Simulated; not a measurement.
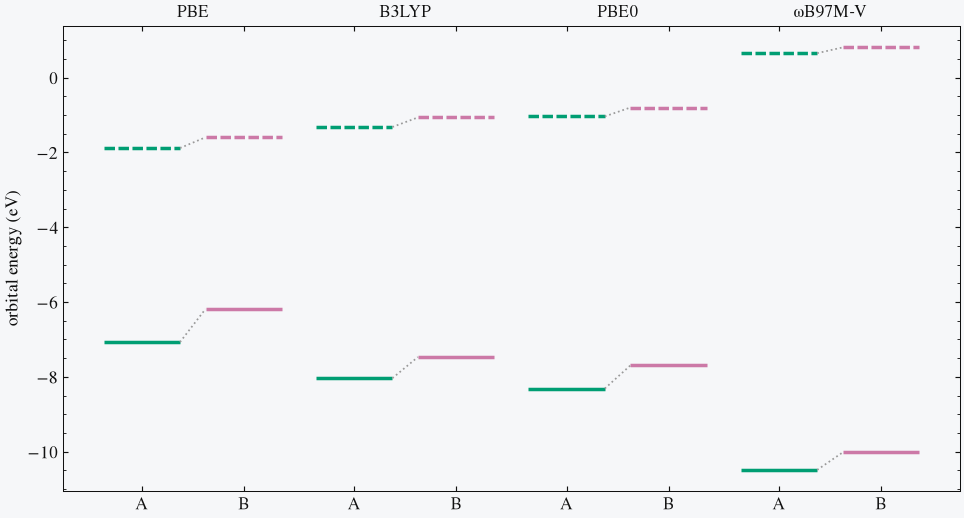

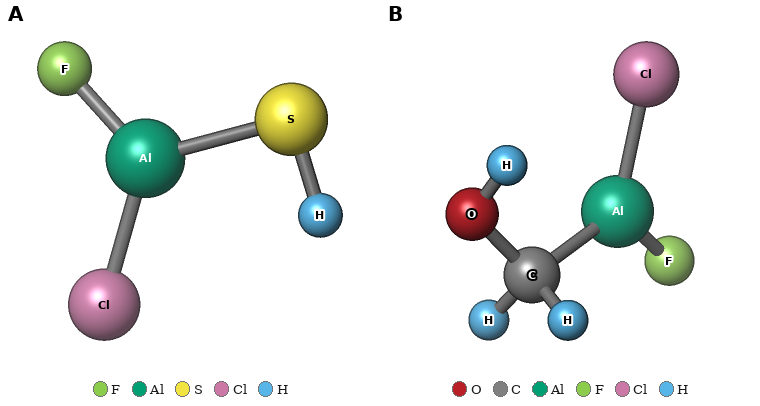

One change: A, AlHSClF (SMILES [F][Al]([SH])[Cl]), becomes B, CH₃AlClFO (SMILES O[CH2][Al]([F])[Cl]). SH on Al is replaced by CH₃O (bound through C). HOMO (solid) and LUMO (dashed) computed in def2-TZVPP at PBE0-D4/def2-TZVP geometries, both minima by their frequencies, gas phase. Empty levels above zero depend strongly on the basis.

### What does the change do to HOMO and LUMO?

PBE: the HOMO rises by 0.88 eV, the LUMO rises by 0.29 eV, and the separation goes from 5.19 to 4.59 eV. B3LYP: the HOMO rises by 0.57 eV, the LUMO rises by 0.26 eV, and the separation goes from 6.71 to 6.40 eV. PBE0: the HOMO rises by 0.62 eV, the LUMO rises by 0.24 eV, and the separation goes from 7.27 to 6.89 eV. ωB97M-V: the HOMO rises by 0.47 eV, the LUMO rises by 0.15 eV, and the separation goes from 11.14 to 10.83 eV.

### Do the functionals agree on the effect?

They agree on the direction for both levels; the HOMO shift lies between 0.47 and 0.88 eV and the LUMO shift between 0.15 and 0.29 eV, while the separations themselves differ by up to 6.2 eV between functionals.

Caveats: one conformer of each flexible molecule.
